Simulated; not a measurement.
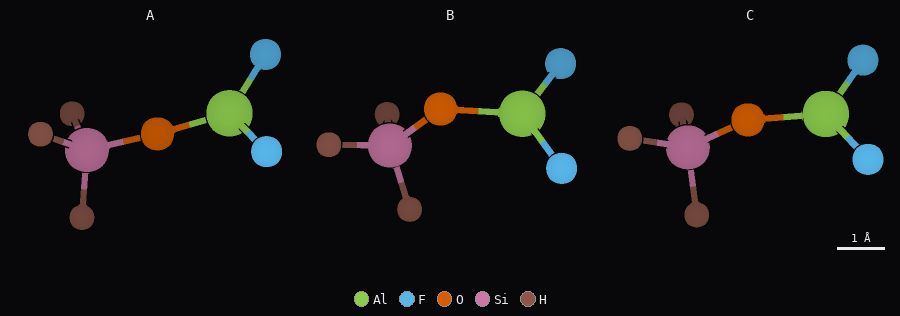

3 geometries from one relaxation of AlSiH3OF2, in shuffled order. The picture is a ball-and-stick view, seen from a free direction.

The run prepares the start of a later molecular dynamics calculation, from a guessed geometry.

Method: RKS PBE/6-31G* in the program. Settings: no spin polarisation; force threshold 0.02 eV/Å; at most 40 steps.

Put them in the order of the run, from the start to the converged end.

Answer. B, C, A. They are steps 0, 4, 12, at +22.5 kJ/mol, +2.39 kJ/mol relative to the last. After 10 accepted moves (12 points after the start) the energy has fallen by 22.5 kJ/mol. Largest force component: 1.4 eV/Å at the start, 0.019 eV/Å at the end. The line search rejected the trial steps at points 7, 9 of the run, counted from 0. The forces were under the threshold at step 8 (counted from 0), but the run went on from there. The largest move after the best rigid fit is that of the O atom, 0.87 Å. Largest moves by element: O 0.87 Å, H 0.67 Å, F 0.52 Å, Si 0.17 Å, Al 0.16 Å. Among the contacts that change: Al–O 1.780 → 1.686 Å, H–Si 1.460 → 1.500 Å, Al–F 1.690 → 1.656 Å, O–Si 1.680 → 1.656 Å. Bond angles that change, for instance: Al–O–Si 125.0° → 175.8°, F–Al–F 120.0° → 117.8°. The run took 42 s on 1 thread of Arm Neoverse V1 (shared host), peak memory 0.15 GiB.
